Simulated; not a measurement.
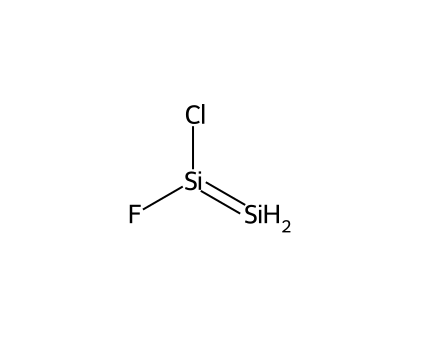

Simulated data, not a measurement (program: the program).

Skeletal drawing of a molecule.

Question: Write the SMILES.

Answer: F[Si](=[SiH2])Cl

Question: What is the molecular formula?

Answer: ClFH2Si2.

Question: An optimisation with PBE0-D4/def2-TZVP gave a structure of which point group?

Answer: C1.

The PBE0-D4/def2-TZVP relaxation behind this (6 atoms in its input) needed 39 s of wall time on 2 threads of Arm Neoverse V1. The host was shared, so the time is rough. The program was a development build.
